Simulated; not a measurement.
## Run report: SiH5ClO2, molecular dynamics (part 1 of 3)

SiH5ClO2, computed with RKS PBE-D4/6-31G*.

It belongs to a series of runs on one base structure; here: dynamics from the highest image of the converged band.

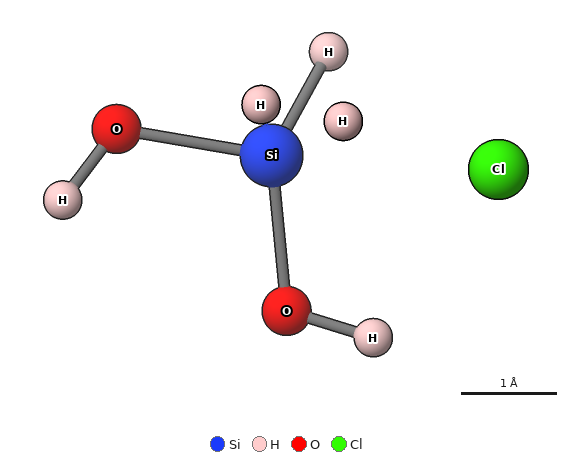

The starting structure (ball-and-stick view, seen at a tilt). Bond lengths as drawn: H–O 0.98 Å, H–Si 1.47 Å and O–Si 1.65 to 1.66 Å.

## Key numbers

| quantity | value |
| --- | --- |
| outcome | finished |
| mean temperature over the second half | 1786 K |
| trajectory | 200 steps, 100 fs |
| ensemble | nve |
| temperature in the input | 300.0 K |
| time step | 0.5 fs |
| potential energy (last step) | −24562.6276 eV |
| mean-field energy (last step) | −24562.4784 eV |
| largest force (length of the vector) (last step) | 2.680 eV/Å |
| hardware | 1 thread of Arm Neoverse V1, 24 GiB of memory available, shared host |
| wall time | 8.3 min |
| peak memory | 0.12 GiB |

So short a trajectory is not equilibrated.

## Input file
```yaml
crystal:
  periodic: [false, false, false]
  atoms:
    - { symbol: Si, position_ang: [-0.045618, -0.150486, -0.133316] }
    - { symbol: H, position_ang: [0.189464, 0.257289, 1.552874] }
    - { symbol: H, position_ang: [1.221564, 0.109982, -0.841187] }
    - { symbol: O, position_ang: [-0.878654, 1.276506, -0.312427] }
    - { symbol: H, position_ang: [-1.83102, 1.221144, -0.096656] }
    - { symbol: O, position_ang: [-1.178523, -1.326647, -0.371423] }
    - { symbol: H, position_ang: [-0.817178, -2.208132, -0.123505] }
    - { symbol: Cl, position_ang: [1.319213, -2.081754, 1.020521] }
    - { symbol: H, position_ang: [0.613053, -0.517103, 1.579019] }
basis:
  gaussian: { orbitals: "6-31G*" }
hamiltonian:
  xc: pbe
  dispersion: d4
md:
  timestep: 0.5
  n_steps: 200
  ensemble: nve
  temperature: 300.0
  initial_velocities: maxwell_boltzmann
  seed: 7788
```

Run as:
```bash
dft run input.yaml --threads 1 --pin off --max-ram 2048MiB --backend cpu --events-out ev --progress --plain --runs-dir out
```

## The program's output
```
Engine: dft, aarch64-unknown-linux-gnu
Functional definition: PBE
  parameter kappa = 0.804
  parameter beta = 0.06672455060314922
  exchange = pbe_x(kappa = kappa, mu = beta*pi^2/3)
  correlation = pbe_c(beta = beta)
935 factors; their error is unknown
mean field evaluation 1: about -24552.5503 eV, gradient 7.3e1 eV
mean field evaluation 2: about -24506.4002 eV, gradient 1.7e2 eV
mean field evaluation 4: about -24561.4309 eV, gradient 1.1e1 eV
mean field evaluation 8: about -24561.7734 eV, gradient 6.2e-2 eV
mean field evaluation 16: about -24561.7169 eV, gradient 5.1e-5 eV
mean field -24561.71690049 eV, -902.6264475635 hartree, gradient 5.1e-5 eV, S^2 0.000000; 0 other end points of the search recorded, 0 dependent functions left out
the calculation of the forces begins
reference -24561.71693413 eV, -902.6264487997 hartree; 26, 26 occupied and 52, 52 virtual orbitals, 935 factors
md step     0: t =     0.00 fs  T =   300.0 K  F+E_penalty+E_count = -24561.89349374 eV  E_kin = 0.271446 eV  conserved = -24561.62204774 eV  (26 SCF iters)
these checks for a lower state are left out or cut short: starts, cluster_reference, orbital_swaps, neighbouring_geometries, increment
935 factors; their error is unknown
mean field -24561.71271371 eV, -902.6262937021 hartree, gradient 9.6e-6 eV, S^2 0.000000; 0 other end points of the search recorded, 0 dependent functions left out
the calculation of the forces begins
reference -24561.71274733 eV, -902.6262949376 hartree; 26, 26 occupied and 52, 52 virtual orbitals, 935 factors
md step     1: t =     0.50 fs  T =   295.4 K  F+E_penalty+E_count = -24561.88927969 eV  E_kin = 0.267305 eV  conserved = -24561.62197515 eV  (30 SCF iters, 3 dispersion substeps)
[... from here on the SCF iterations and repeated set-up lines of each step are left out, up to the last step ...]
md step     2: t =     1.00 fs  T =   283.1 K  F+E_penalty+E_count = -24561.87791951 eV  E_kin = 0.256176 eV  conserved = -24561.62174315 eV  (30 SCF iters, 3 dispersion substeps)
md step     3: t =     1.50 fs  T =   267.0 K  F+E_penalty+E_count = -24561.86302850 eV  E_kin = 0.241569 eV  conserved = -24561.62145930 eV  (29 SCF iters, 3 dispersion substeps)
md step     4: t =     2.00 fs  T =   251.6 K  F+E_penalty+E_count = -24561.84895038 eV  E_kin = 0.227666 eV  conserved = -24561.62128441 eV  (29 SCF iters, 3 dispersion substeps)
md step     5: t =     2.50 fs  T =   239.9 K  F+E_penalty+E_count = -24561.83835302 eV  E_kin = 0.217035 eV  conserved = -24561.62131794 eV  (30 SCF iters, 3 dispersion substeps)
md step     6: t =     3.00 fs  T =   231.3 K  F+E_penalty+E_count = -24561.83076146 eV  E_kin = 0.209245 eV  conserved = -24561.62151681 eV  (30 SCF iters, 3 dispersion substeps)
md step     7: t =     3.50 fs  T =   222.6 K  F+E_penalty+E_count = -24561.82318643 eV  E_kin = 0.201453 eV  conserved = -24561.62173363 eV  (30 SCF iters, 3 dispersion substeps)
md step     8: t =     4.00 fs  T =   210.5 K  F+E_penalty+E_count = -24561.81230669 eV  E_kin = 0.190474 eV  conserved = -24561.62183253 eV  (29 SCF iters, 3 dispersion substeps)
md step     9: t =     4.50 fs  T =   193.1 K  F+E_penalty+E_count = -24561.79653497 eV  E_kin = 0.174766 eV  conserved = -24561.62176934 eV  (30 SCF iters, 3 dispersion substeps)
md step    10: t =     5.00 fs  T =   171.5 K  F+E_penalty+E_count = -24561.77675272 eV  E_kin = 0.155163 eV  conserved = -24561.62158976 eV  (29 SCF iters, 3 dispersion substeps)
md step    11: t =     5.50 fs  T =   148.4 K  F+E_penalty+E_count = -24561.75568802 eV  E_kin = 0.134312 eV  conserved = -24561.62137605 eV  (29 SCF iters, 3 dispersion substeps)
md step    12: t =     6.00 fs  T =   127.6 K  F+E_penalty+E_count = -24561.73665440 eV  E_kin = 0.115449 eV  conserved = -24561.62120527 eV  (29 SCF iters, 3 dispersion substeps)
md step    13: t =     6.50 fs  T =   111.9 K  F+E_penalty+E_count = -24561.72233156 eV  E_kin = 0.101204 eV  conserved = -24561.62112708 eV  (29 SCF iters, 3 dispersion substeps)
md step    14: t =     7.00 fs  T =   102.6 K  F+E_penalty+E_count = -24561.71395405 eV  E_kin = 0.092794 eV  conserved = -24561.62116009 eV  (29 SCF iters, 3 dispersion substeps)
md step    15: t =     7.50 fs  T =    99.1 K  F+E_penalty+E_count = -24561.71100418 eV  E_kin = 0.089712 eV  conserved = -24561.62129213 eV  (28 SCF iters, 3 dispersion substeps)
md step    16: t =     8.00 fs  T =    99.4 K  F+E_penalty+E_count = -24561.71141506 eV  E_kin = 0.089935 eV  conserved = -24561.62148013 eV  (29 SCF iters, 3 dispersion substeps)
md step    17: t =     8.50 fs  T =   100.2 K  F+E_penalty+E_count = -24561.71228223 eV  E_kin = 0.090630 eV  conserved = -24561.62165242 eV  (27 SCF iters, 3 dispersion substeps)
md step    18: t =     9.00 fs  T =    98.7 K  F+E_penalty+E_count = -24561.71102441 eV  E_kin = 0.089303 eV  conserved = -24561.62172174 eV  (29 SCF iters, 3 dispersion substeps)
md step    19: t =     9.50 fs  T =    94.1 K  F+E_penalty+E_count = -24561.70672691 eV  E_kin = 0.085101 eV  conserved = -24561.62162598 eV  (29 SCF iters, 3 dispersion substeps)
md step    20: t =    10.00 fs  T =    88.0 K  F+E_penalty+E_count = -24561.70103637 eV  E_kin = 0.079654 eV  conserved = -24561.62138208 eV  (30 SCF iters, 3 dispersion substeps)
md step    21: t =    10.50 fs  T =    84.8 K  F+E_penalty+E_count = -24561.69780766 eV  E_kin = 0.076695 eV  conserved = -24561.62111236 eV  (30 SCF iters, 3 dispersion substeps)
md step    22: t =    11.00 fs  T =    88.6 K  F+E_penalty+E_count = -24561.70119427 eV  E_kin = 0.080208 eV  conserved = -24561.62098650 eV  (29 SCF iters, 3 dispersion substeps)
md step    23: t =    11.50 fs  T =   101.7 K  F+E_penalty+E_count = -24561.71310023 eV  E_kin = 0.092003 eV  conserved = -24561.62109738 eV  (29 SCF iters, 3 dispersion substeps)
md step    24: t =    12.00 fs  T =   122.0 K  F+E_penalty+E_count = -24561.73180940 eV  E_kin = 0.110427 eV  conserved = -24561.62138215 eV  (29 SCF iters, 3 dispersion substeps)
md step    25: t =    12.50 fs  T =   145.0 K  F+E_penalty+E_count = -24561.75291566 eV  E_kin = 0.131241 eV  conserved = -24561.62167457 eV  (29 SCF iters, 3 dispersion substeps)
md step    26: t =    13.00 fs  T =   165.8 K  F+E_penalty+E_count = -24561.77181405 eV  E_kin = 0.149984 eV  conserved = -24561.62182987 eV  (30 SCF iters, 3 dispersion substeps)
md step    27: t =    13.50 fs  T =   181.4 K  F+E_penalty+E_count = -24561.78593240 eV  E_kin = 0.164128 eV  conserved = -24561.62180456 eV  (29 SCF iters, 3 dispersion substeps)
md step    28: t =    14.00 fs  T =   192.1 K  F+E_penalty+E_count = -24561.79548534 eV  E_kin = 0.173839 eV  conserved = -24561.62164676 eV  (29 SCF iters, 3 dispersion substeps)
md step    29: t =    14.50 fs  T =   200.4 K  F+E_penalty+E_count = -24561.80281085 eV  E_kin = 0.181369 eV  conserved = -24561.62144156 eV  (30 SCF iters, 3 dispersion substeps)
md step    30: t =    15.00 fs  T =   209.7 K  F+E_penalty+E_count = -24561.81105524 eV  E_kin = 0.189785 eV  conserved = -24561.62126996 eV  (29 SCF iters, 3 dispersion substeps)
md step    31: t =    15.50 fs  T =   222.9 K  F+E_penalty+E_count = -24561.82289340 eV  E_kin = 0.201708 eV  conserved = -24561.62118518 eV  (29 SCF iters, 3 dispersion substeps)
md step    32: t =    16.00 fs  T =   241.4 K  F+E_penalty+E_count = -24561.83964944 eV  E_kin = 0.218439 eV  conserved = -24561.62121050 eV  (29 SCF iters, 3 dispersion substeps)
md step    33: t =    16.50 fs  T =   264.8 K  F+E_penalty+E_count = -24561.86090807 eV  E_kin = 0.239569 eV  conserved = -24561.62133952 eV  (29 SCF iters, 3 dispersion substeps)
md step    34: t =    17.00 fs  T =   290.8 K  F+E_penalty+E_count = -24561.88462967 eV  E_kin = 0.263096 eV  conserved = -24561.62153407 eV  (28 SCF iters, 3 dispersion substeps)
md step    35: t =    17.50 fs  T =   316.1 K  F+E_penalty+E_count = -24561.90778167 eV  E_kin = 0.286055 eV  conserved = -24561.62172667 eV  (29 SCF iters, 3 dispersion substeps)
md step    36: t =    18.00 fs  T =   337.8 K  F+E_penalty+E_count = -24561.92743476 eV  E_kin = 0.305603 eV  conserved = -24561.62183135 eV  (27 SCF iters, 3 dispersion substeps)
md step    37: t =    18.50 fs  T =   354.0 K  F+E_penalty+E_count = -24561.94208751 eV  E_kin = 0.320305 eV  conserved = -24561.62178280 eV  (29 SCF iters, 3 dispersion substeps)
md step    38: t =    19.00 fs  T =   365.9 K  F+E_penalty+E_count = -24561.95263346 eV  E_kin = 0.331050 eV  conserved = -24561.62158389 eV  (28 SCF iters, 3 dispersion substeps)
md step    39: t =    19.50 fs  T =   376.8 K  F+E_penalty+E_count = -24561.96223347 eV  E_kin = 0.340900 eV  conserved = -24561.62133343 eV  (29 SCF iters, 3 dispersion substeps)
md step    40: t =    20.00 fs  T =   390.8 K  F+E_penalty+E_count = -24561.97475350 eV  E_kin = 0.353573 eV  conserved = -24561.62118053 eV  (29 SCF iters, 3 dispersion substeps)
md step    41: t =    20.50 fs  T =   410.3 K  F+E_penalty+E_count = -24561.99249643 eV  E_kin = 0.371277 eV  conserved = -24561.62121965 eV  (29 SCF iters, 3 dispersion substeps)
md step    42: t =    21.00 fs  T =   434.7 K  F+E_penalty+E_count = -24562.01478501 eV  E_kin = 0.393367 eV  conserved = -24561.62141819 eV  (29 SCF iters, 3 dispersion substeps)
md step    43: t =    21.50 fs  T =   460.7 K  F+E_penalty+E_count = -24562.03846303 eV  E_kin = 0.416815 eV  conserved = -24561.62164834 eV  (30 SCF iters, 3 dispersion substeps)
md step    44: t =    22.00 fs  T =   484.1 K  F+E_penalty+E_count = -24562.05984952 eV  E_kin = 0.438064 eV  conserved = -24561.62178544 eV  (30 SCF iters, 3 dispersion substeps)
md step    45: t =    22.50 fs  T =   502.8 K  F+E_penalty+E_count = -24562.07668478 eV  E_kin = 0.454907 eV  conserved = -24561.62177820 eV  (29 SCF iters, 3 dispersion substeps)
md step    46: t =    23.00 fs  T =   516.5 K  F+E_penalty+E_count = -24562.08899006 eV  E_kin = 0.467342 eV  conserved = -24561.62164823 eV  (29 SCF iters, 3 dispersion substeps)
md step    47: t =    23.50 fs  T =   527.5 K  F+E_penalty+E_count = -24562.09876734 eV  E_kin = 0.477310 eV  conserved = -24561.62145777 eV  (28 SCF iters, 3 dispersion substeps)
md step    48: t =    24.00 fs  T =   539.1 K  F+E_penalty+E_count = -24562.10903094 eV  E_kin = 0.487756 eV  conserved = -24561.62127518 eV  (29 SCF iters, 3 dispersion substeps)
md step    49: t =    24.50 fs  T =   554.3 K  F+E_penalty+E_count = -24562.12269544 eV  E_kin = 0.501537 eV  conserved = -24561.62115881 eV  (29 SCF iters, 3 dispersion substeps)
md step    50: t =    25.00 fs  T =   575.2 K  F+E_penalty+E_count = -24562.14163252 eV  E_kin = 0.520487 eV  conserved = -24561.62114560 eV  (27 SCF iters, 3 dispersion substeps)
md step    51: t =    25.50 fs  T =   602.1 K  F+E_penalty+E_count = -24562.16607646 eV  E_kin = 0.544831 eV  conserved = -24561.62124592 eV  (27 SCF iters, 3 dispersion substeps)
md step    52: t =    26.00 fs  T =   633.3 K  F+E_penalty+E_count = -24562.19448135 eV  E_kin = 0.573045 eV  conserved = -24561.62143617 eV  (26 SCF iters, 3 dispersion substeps)
md step    53: t =    26.50 fs  T =   665.6 K  F+E_penalty+E_count = -24562.22392518 eV  E_kin = 0.602269 eV  conserved = -24561.62165597 eV  (27 SCF iters, 3 dispersion substeps)
md step    54: t =    27.00 fs  T =   695.5 K  F+E_penalty+E_count = -24562.25109450 eV  E_kin = 0.629280 eV  conserved = -24561.62181451 eV  (27 SCF iters, 3 dispersion substeps)
md step    55: t =    27.50 fs  T =   720.5 K  F+E_penalty+E_count = -24562.27370524 eV  E_kin = 0.651883 eV  conserved = -24561.62182227 eV  (28 SCF iters, 3 dispersion substeps)
md step    56: t =    28.00 fs  T =   740.7 K  F+E_penalty+E_count = -24562.29184915 eV  E_kin = 0.670203 eV  conserved = -24561.62164610 eV  (27 SCF iters, 3 dispersion substeps)
md step    57: t =    28.50 fs  T =   759.3 K  F+E_penalty+E_count = -24562.30842134 eV  E_kin = 0.687063 eV  conserved = -24561.62135838 eV  (28 SCF iters, 3 dispersion substeps)
md step    58: t =    29.00 fs  T =   781.2 K  F+E_penalty+E_count = -24562.32793859 eV  E_kin = 0.706815 eV  conserved = -24561.62112333 eV  (28 SCF iters, 3 dispersion substeps)
md step    59: t =    29.50 fs  T =   810.0 K  F+E_penalty+E_count = -24562.35403158 eV  E_kin = 0.732937 eV  conserved = -24561.62109455 eV  (28 SCF iters, 3 dispersion substeps)
md step    60: t =    30.00 fs  T =   846.4 K  F+E_penalty+E_count = -24562.38714842 eV  E_kin = 0.765852 eV  conserved = -24561.62129643 eV  (28 SCF iters, 3 dispersion substeps)
md step    61: t =    30.50 fs  T =   887.0 K  F+E_penalty+E_count = -24562.42419366 eV  E_kin = 0.802590 eV  conserved = -24561.62160334 eV  (28 SCF iters, 3 dispersion substeps)
md step    62: t =    31.00 fs  T =   926.8 K  F+E_penalty+E_count = -24562.46040501 eV  E_kin = 0.838567 eV  conserved = -24561.62183776 eV  (27 SCF iters, 3 dispersion substeps)
md step    63: t =    31.50 fs  T =   961.7 K  F+E_penalty+E_count = -24562.49204657 eV  E_kin = 0.870156 eV  conserved = -24561.62189019 eV  (28 SCF iters, 3 dispersion substeps)
md step    64: t =    32.00 fs  T =   990.7 K  F+E_penalty+E_count = -24562.51814107 eV  E_kin = 0.896377 eV  conserved = -24561.62176373 eV  (28 SCF iters, 3 dispersion substeps)
md step    65: t =    32.50 fs  T =  1015.6 K  F+E_penalty+E_count = -24562.54050328 eV  E_kin = 0.918961 eV  conserved = -24561.62154227 eV  (28 SCF iters, 3 dispersion substeps)
md step    66: t =    33.00 fs  T =  1040.2 K  F+E_penalty+E_count = -24562.56249916 eV  E_kin = 0.941169 eV  conserved = -24561.62132968 eV  (28 SCF iters, 3 dispersion substeps)
md step    67: t =    33.50 fs  T =  1067.8 K  F+E_penalty+E_count = -24562.58741879 eV  E_kin = 0.966210 eV  conserved = -24561.62120875 eV  (29 SCF iters, 3 dispersion substeps)
md step    68: t =    34.00 fs  T =  1100.7 K  F+E_penalty+E_count = -24562.61715595 eV  E_kin = 0.995936 eV  conserved = -24561.62121966 eV  (29 SCF iters, 3 dispersion substeps)
md step    69: t =    34.50 fs  T =  1138.6 K  F+E_penalty+E_count = -24562.65154597 eV  E_kin = 1.030189 eV  conserved = -24561.62135720 eV  (29 SCF iters, 3 dispersion substeps)
md step    70: t =    35.00 fs  T =  1179.1 K  F+E_penalty+E_count = -24562.68844421 eV  E_kin = 1.066871 eV  conserved = -24561.62157328 eV  (29 SCF iters, 3 dispersion substeps)
md step    71: t =    35.50 fs  T =  1218.7 K  F+E_penalty+E_count = -24562.72449354 eV  E_kin = 1.102704 eV  conserved = -24561.62178940 eV  (30 SCF iters, 3 dispersion substeps)
md step    72: t =    36.00 fs  T =  1253.8 K  F+E_penalty+E_count = -24562.75638472 eV  E_kin = 1.134468 eV  conserved = -24561.62191635 eV  (28 SCF iters, 3 dispersion substeps)
md step    73: t =    36.50 fs  T =  1282.4 K  F+E_penalty+E_count = -24562.78224650 eV  E_kin = 1.160356 eV  conserved = -24561.62189027 eV  (29 SCF iters, 3 dispersion substeps)
md step    74: t =    37.00 fs  T =  1305.1 K  F+E_penalty+E_count = -24562.80261025 eV  E_kin = 1.180902 eV  conserved = -24561.62170860 eV  (30 SCF iters, 3 dispersion substeps)
md step    75: t =    37.50 fs  T =  1325.1 K  F+E_penalty+E_count = -24562.82038628 eV  E_kin = 1.198935 eV  conserved = -24561.62145108 eV  (27 SCF iters, 3 dispersion substeps)
md step    76: t =    38.00 fs  T =  1346.5 K  F+E_penalty+E_count = -24562.83958733 eV  E_kin = 1.218333 eV  conserved = -24561.62125407 eV  (29 SCF iters, 3 dispersion substeps)
md step    77: t =    38.50 fs  T =  1372.7 K  F+E_penalty+E_count = -24562.86323588 eV  E_kin = 1.242003 eV  conserved = -24561.62123328 eV  (29 SCF iters, 3 dispersion substeps)
md step    78: t =    39.00 fs  T =  1403.9 K  F+E_penalty+E_count = -24562.89163944 eV  E_kin = 1.270241 eV  conserved = -24561.62139860 eV  (29 SCF iters, 3 dispersion substeps)
md step    79: t =    39.50 fs  T =  1437.4 K  F+E_penalty+E_count = -24562.92226760 eV  E_kin = 1.300627 eV  conserved = -24561.62164042 eV  (30 SCF iters, 3 dispersion substeps)
md step    80: t =    40.00 fs  T =  1469.4 K  F+E_penalty+E_count = -24562.95138788 eV  E_kin = 1.329574 eV  conserved = -24561.62181351 eV  (29 SCF iters, 3 dispersion substeps)
md step    81: t =    40.50 fs  T =  1496.9 K  F+E_penalty+E_count = -24562.97625106 eV  E_kin = 1.354414 eV  conserved = -24561.62183741 eV  (29 SCF iters, 3 dispersion substeps)
md step    82: t =    41.00 fs  T =  1519.2 K  F+E_penalty+E_count = -24562.99635481 eV  E_kin = 1.374626 eV  conserved = -24561.62172867 eV  (29 SCF iters, 3 dispersion substeps)
md step    83: t =    41.50 fs  T =  1538.1 K  F+E_penalty+E_count = -24563.01325888 eV  E_kin = 1.391696 eV  conserved = -24561.62156298 eV  (29 SCF iters, 3 dispersion substeps)
md step    84: t =    42.00 fs  T =  1556.2 K  F+E_penalty+E_count = -24563.02946749 eV  E_kin = 1.408049 eV  conserved = -24561.62141836 eV  (29 SCF iters, 3 dispersion substeps)
```
